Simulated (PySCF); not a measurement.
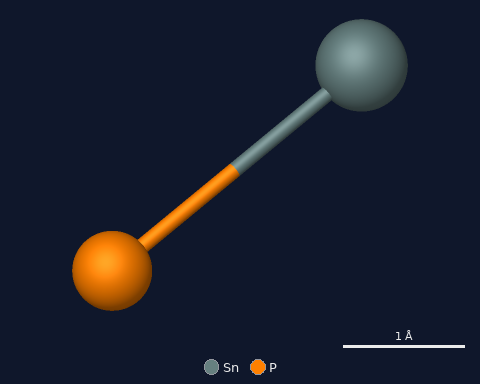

A diatomic species, drawn at its CCSD(T)/3-21G (ROHF) bond length. Charge +1, triplet. Singly occupied orbitals: π↑↑. Program: PySCF 2.14.0; non-relativistic.

Give the equilibrium distance, the harmonic wavenumber and the dissociation energy to ground-configuration atoms with B97-3/3-21G (UKS); CCSD(T)/3-21G (ROHF); HF/3-21G (ROHF); MP2/3-21G (ROHF); PBE/3-21G (UKS); PBE0/3-21G (UKS); SCS-MP2/3-21G (ROHF); TPSSh/3-21G (UKS); revPBE/3-21G (UKS).

The species is SnP⁺.

```csv
level,r_e (Å),ω_e (cm⁻¹),D_e (eV)
B97-3/3-21G (UKS),2.662,287,1.77
CCSD(T)/3-21G (ROHF),2.733,239,1.05
HF/3-21G (ROHF),2.672,272,0.02
MP2/3-21G (ROHF),2.678,273,0.78
PBE/3-21G (UKS),2.669,284,2.08
PBE0/3-21G (UKS),2.641,292,1.71
SCS-MP2/3-21G (ROHF),2.695,263,0.78
TPSSh/3-21G (UKS),2.657,287,1.79
revPBE/3-21G (UKS),2.682,279,1.90
```
